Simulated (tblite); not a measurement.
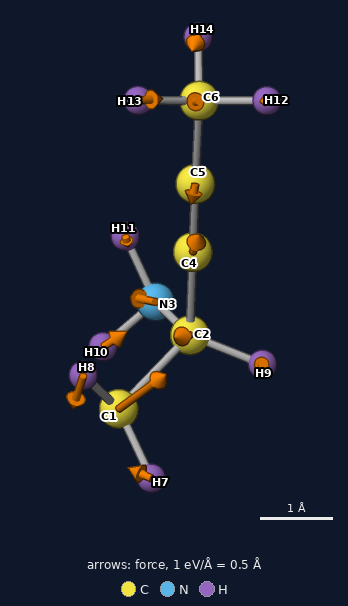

Starting geometry of C5H8N (multiplicity 2) with the computed forces as orange arrows. Style: ball-and-stick. Shown from a free direction.

Computed with GFN2-xTB geometry optimisation, gas phase in tblite. 

> Is this structure relaxed? If not, where do the atoms go?

It isn't relaxed: the largest force vector, on C1, is 2.72 eV/Å. The final displacements follow the starting forces only in part (cosine between the two patterns 0.39). The atom that moves furthest after the best rigid fit is H11 (0.68 Å). Largest moves by element: H 0.68 Å, C 0.25 Å, N 0.10 Å. Near-neighbour distances that change, for instance: C1–H8 1.121 → 1.074 Å, C1–C2 1.522 → 1.480 Å, C6–H13 1.118 → 1.090 Å, C2–N3 1.454 → 1.481 Å. Bond angles that change, for instance: C2–C1–H8 105.5° → 119.2°, C2–C1–H7 113.1° → 121.2°, N3–C2–H9 113.7° → 106.6°. Among other motions, groups turn about C2–N3 by about 40°. The energy falls by 59.0 kJ/mol in 67 geometry steps.

The GFN2-xTB geometry optimisation behind this (14 atoms in its input) took 0.29 s of wall time on one thread of Arm Neoverse V1, with a peak memory of 0.18 GiB. The host was shared with other jobs, which can slow a run.
